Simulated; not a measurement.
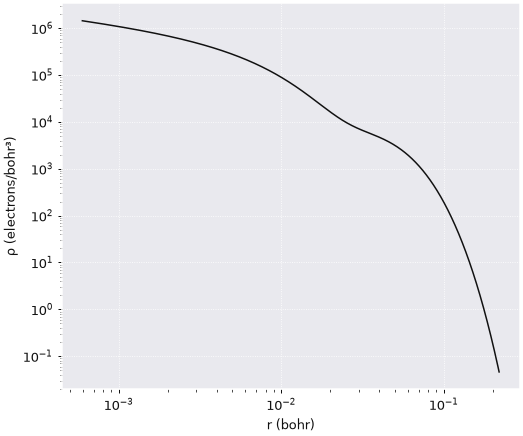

Po⁷⁶⁺ (Z = 84, 8 electrons); electrons: [He] 2s2 2p4 (high spin). Theory: scalar-relativistic Kohn-Sham, Slater X-alpha with alpha = 0.772, spin-polarised, spherical densities, point nucleus (computed with the in-house radial solver).

The plot shows the electron density ρ(r) on a logarithmic scale.

Describe it and give its main numbers.

The density falls from 1.4×10⁶ electrons/bohr³ at the inner end (r = 0.00060 bohr) to 0.001 at r = 0.271 bohr, a common measure of the size of an atom or ion. The steps in the slope mark the shells; the radial density has its minima at 0.025 bohr.

Run time: the run behind this needed 0.08 s on one thread (processor not recorded).
